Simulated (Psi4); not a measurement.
# Run report: B$_{2}$H$_{6}$S$_{2}$, single-point calculation

System: B$_{2}$H$_{6}$S$_{2}$, SMILES [BH2-]1[SH+][BH2-][SH+]1.
Method: r2SCAN/6-31G*, RKS (Psi4 1.11).

The geometry comes from this level: PBE0-D4/def2-TZVP.

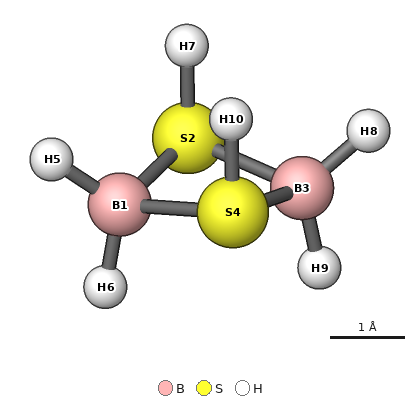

Fig. 1: The input geometry (ball-and-stick view, seen at a tilt; atoms are numbered from 1 in the order of the input). Bond lengths as drawn: B–H 1.20 Å, B–S 1.96 Å and H–S 1.35 Å.

## Input file (job.dat)
```
memory 1.6 GB

molecule geom {
  0 1
  B     -0.594400     1.014400    -0.540900
  S     -0.927100    -0.914200    -0.668800
  B      0.179400    -0.879400     0.950000
  S      0.947400     0.902700     0.665900
  H     -0.355500     1.537600    -1.588800
  H     -1.492600     1.459100     0.115100
  H      0.031400    -1.224600    -1.560700
  H      0.990400    -1.755900     1.004200
  H     -0.583700    -0.765100     1.866200
  H      1.887500     0.574300    -0.239100
  units angstrom
  symmetry c1
}

set {
  basis 6-31G*
  scf_type df
  guess sapgau
}

e, wfn = energy("r2scan", return_wfn=True)
```

Launch command:
```bash
psi4 -n 1 job.dat job.out
```

## The program's output
```
Psi4 1.11 release

   => Loading Basis Set <=

    Name: 6-31G*
    Role: ORBITAL
    Keyword: BASIS

         ---------------------------------------------------------
                                   SCF
                              RKS Reference
                        1 Threads,   1525 MiB Core
         ---------------------------------------------------------

  ==> Geometry <==

    Molecular point group: c1
    Full point group: C1

    Geometry (in Angstrom), charge = 0, multiplicity = 1:

       Center              X                  Y                   Z               Mass
    ------------   -----------------  -----------------  -----------------  -----------------
         B           -0.557027939176     1.004155307092    -0.584427295534    11.009305360000
         S           -0.889727939176    -0.924444692908    -0.712327295534    31.972071174400
         B            0.216772060824    -0.889644692908     0.906472704466    11.009305360000
         S            0.984772060824     0.892455307092     0.622372704466    31.972071174400
         H           -0.318127939176     1.527355307092    -1.632327295534     1.007825032230
         H           -1.455227939176     1.448855307092     0.071572704466     1.007825032230
         H            0.068772060824    -1.234844692908    -1.604227295534     1.007825032230
         H            1.027772060824    -1.766144692908     0.960672704466     1.007825032230
         H           -0.546327939176    -0.775344692908     1.822672704466     1.007825032230
         H            1.924872060824     0.564055307092    -0.282627295534     1.007825032230

  Running in c1 symmetry.

  Rotational constants: A =      0.28259  B =      0.11103  C =      0.08818 [cm^-1]
  Rotational constants: A =   8471.73501  B =   3328.64867  C =   2643.70891 [MHz]
  Nuclear repulsion =  200.368203927520568

  Charge       = 0
  Multiplicity = 1
  Electrons    = 48
  Nalpha       = 24
  Nbeta        = 24

  ==> Algorithm <==

  SCF Algorithm Type is DF.
  DIIS enabled.
  MOM disabled.
  Fractional occupation disabled.
  Guess Type is SAPGAU.
  Energy threshold   = 1.00e-06
  Density threshold  = 1.00e-06
  Integral threshold = 1.00e-12

  ==> Primary Basis <==

  Basis Set: 6-31G*
    Blend: 6-31G*
    Number of shells: 40
    Number of basis functions: 80
    Number of Cartesian functions: 80
    Spherical Harmonics?: false
    Max angular momentum: 2

  ==> DFT Potential <==

   => LibXC <=

    Version 7.1.2

   => Composite Functional: R2SCAN <=

    r2SCAN Meta-GGA XC Functional  (0.1021/acs.jpclett.0c02405)

    Deriv               =              1
    GGA                 =           TRUE
    Meta                =           TRUE

    Exchange Hybrid     =          FALSE
    MP2 Hybrid          =          FALSE

   => Exchange Functionals <=

    1.0000   XC_MGGA_X_R2SCAN

   => Correlation Functionals <=

    1.0000   XC_MGGA_C_R2SCAN

   => LibXC Density Thresholds  <==

    XC_MGGA_C_R2SCAN:  1.00E-15
    XC_MGGA_X_R2SCAN:  1.00E-11

   => Molecular Quadrature <=

    Radial Scheme          =       TREUTLER
    Pruning Scheme         =           NONE
    Nuclear Scheme         =       TREUTLER

    Blocking Scheme        =         OCTREE
    BS radius alpha        =              1
    Pruning alpha          =              1
    Radial Points          =             75
    Spherical Points       =            302
    Total Points           =         211807
    Total Blocks           =           1648
    Max Points             =            256
    Max Functions          =             79
    Weights Tolerance      =       1.00E-15

   => Loading Basis Set <=

    Name: (6-31G* AUX)
    Role: JKFIT
    Keyword: DF_BASIS_SCF

   => Loading Basis Set <=

    Name: SAP_HELFEM_LARGE
    Role: ORBITAL
    Keyword: SAPGAU_BASIS

  ==> Integral Setup <==

  DFHelper Memory: AOs need 0.031 GiB; user supplied 0.059 GiB.
  SCF_SUBTYPE=INCORE selected. In-core MEM_DF algorithm will be used.
  Using in-core AOs.

  ==> MemDFJK: Density-Fitted J/K Matrices <==

    J tasked:                   Yes
    K tasked:                    No
    wK tasked:                   No
    Memory [MiB]:                60
    Algorithm:                 Core
    Schwarz Cutoff:           1E-12
    Mask sparsity (%):       0.6563
    Fitting Condition:        1E-10

   => Auxiliary Basis Set <=

  Basis Set: (6-31G* AUX)
    Blend: CC-PVDZ-JKFIT
    Number of shells: 174
    Number of basis functions: 572
    Number of Cartesian functions: 572
    Spherical Harmonics?: false
    Max angular momentum: 3

  Cached 100.0% of DFT collocation blocks in 1.058 [GiB].

  Minimum eigenvalue in the overlap matrix is 2.9436843238E-03.
  Reciprocal condition number of the overlap matrix is 4.2168787011E-04.
    Using symmetric orthogonalization.

  ==> Pre-Iterations <==

   -------------------------------------------------------
    Irrep   Nso     Nmo     Nalpha   Nbeta   Ndocc  Nsocc
   -------------------------------------------------------
     A         80      80      24      24      24       0
   -------------------------------------------------------
    Total      80      80      24      24      24       0
   -------------------------------------------------------

  ==> Iterations <==

                           Total Energy        Delta E     RMS |[F,P]|

   @DF-RKS iter   1:  -847.56439403560421   -8.47564e+02   2.24223e-02 DIIS/ADIIS
   @DF-RKS iter   2:  -846.56720378125669    9.97190e-01   2.41944e-02 DIIS/ADIIS
   @DF-RKS iter   3:  -849.56994951476361   -3.00275e+00   2.28584e-03 DIIS/ADIIS
   @DF-RKS iter   4:  -849.58266945094340   -1.27199e-02   1.41501e-03 DIIS/ADIIS
   @DF-RKS iter   5:  -849.59022432255426   -7.55487e-03   3.74081e-04 DIIS/ADIIS
   @DF-RKS iter   6:  -849.59084769978119   -6.23377e-04   4.34616e-05 DIIS
   @DF-RKS iter   7:  -849.59085553402076   -7.83424e-06   7.92378e-06 DIIS
   @DF-RKS iter   8:  -849.59085579318673   -2.59166e-07   3.73675e-06 DIIS
   @DF-RKS iter   9:  -849.59085585588593   -6.26992e-08   2.76414e-07 DIIS
  Energy and wave function converged.

  ==> Post-Iterations <==

   Electrons on quadrature grid:
      Ntotal   =   48.0000036540 ; deviation = 3.654e-06

    Orbital Energies [Eh]
    ---------------------

    Doubly Occupied:

       1A    -88.584880     2A    -88.584872     3A     -7.889603
       4A     -7.889595     5A     -6.641263     6A     -6.641256
       7A     -5.835814     8A     -5.835799     9A     -5.830652
      10A     -5.830639    11A     -5.829438    12A     -5.829415
      13A     -0.775509    14A     -0.716054    15A     -0.505073
      16A     -0.489196    17A     -0.414420    18A     -0.394949
      19A     -0.359956    20A     -0.343986    21A     -0.308781
      22A     -0.295737    23A     -0.269582    24A     -0.268058

    Virtual:

      25A     -0.015405    26A     -0.010935    27A      0.007417
      28A      0.034203    29A      0.062599    30A      0.075708
      31A      0.113561    32A      0.160253    33A      0.164108
      34A      0.216402    35A      0.301210    36A      0.314770
      37A      0.337489    38A      0.348467    39A      0.351738
      40A      0.390149    41A      0.395481    42A      0.405339
      43A      0.431566    44A      0.468562    45A      0.474514
      46A      0.548951    47A      0.635922    48A      0.642731
      49A      0.668544    50A      0.675940    51A      0.679290
      52A      0.707260    53A      0.763940    54A      0.780550
      55A      0.838677    56A      0.901305    57A      0.908806
      58A      0.912013    59A      0.916836    60A      0.937437
      61A      0.968086    62A      1.016962    63A      1.116590
      64A      1.125103    65A      1.128278    66A      1.274490
      67A      1.306758    68A      1.386300    69A      1.452098
      70A      1.512915    71A      1.741164    72A      1.770875
      73A      1.780601    74A      1.789788    75A      1.801223
      76A      1.850617    77A      3.581429    78A      3.590658
      79A      4.014144    80A      4.072531

    Final Occupation by Irrep:
              A
    DOCC [    24 ]
    NA   [    24 ]
    NB   [    24 ]

  @DF-RKS Final Energy:  -849.59085585588593

   => Energetics <=

    Nuclear Repulsion Energy =            200.3682039275205682
    One-Electron Energy =               -1567.8385668061582692
    Two-Electron Energy =                 579.5563205890293830
    DFT Exchange-Correlation Energy =     -61.6768135662776800
    Empirical Dispersion Energy =           0.0000000000000000
    VV10 Nonlocal Energy =                  0.0000000000000000
    Total Energy =                       -849.5908558558859340

Computation Completed

Properties will be evaluated at   0.000000,   0.000000,   0.000000 [a0]

Properties computed using the SCF density matrix

 Multipole Moments:

 ------------------------------------------------------------------------------------
     Multipole            Electronic (a.u.)      Nuclear  (a.u.)        Total (a.u.)
 ------------------------------------------------------------------------------------

 L = 1.  Multiply by 2.5417464519 to convert [e a0] to [Debye]
 Dipole X            :         -0.3365557            0.9848476            0.6482919
 Dipole Y            :          0.1132611           -0.3313545           -0.2180935
 Dipole Z            :          0.3187329           -0.9322211           -0.6134882
 Magnitude           :                                                    0.9188117

 ------------------------------------------------------------------------------------

	total time  =         10 seconds =       0.17 minutes

    Psi4 run time: 0:00:10.10
```

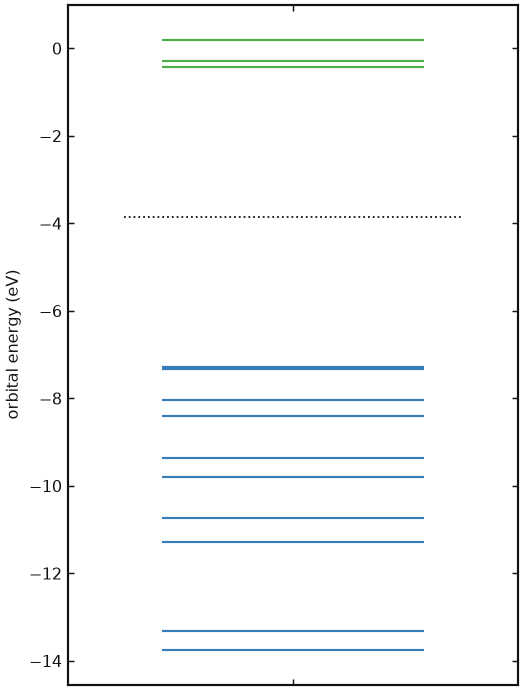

Fig. 2: Orbital energies near the frontier; the dotted line parts filled from empty levels, and levels within 0.02 eV of each other stand side by side. Highest filled −7.29 eV, lowest empty −0.42 eV, 6.87 eV apart.

## Key numbers

| quantity | value |
| --- | --- |
| outcome | converged |
| total energy | −849.590856 hartree |
| basis functions | 80 |
| HOMO | −7.29 eV |
| LUMO | −0.42 eV |
| dipole moment | 2.34 D |
| hardware | 1 thread of Intel Xeon (Granite Rapids), 128 GiB of memory available, shared host |
| wall time | 12 s |
| peak memory | 1.3 GiB |
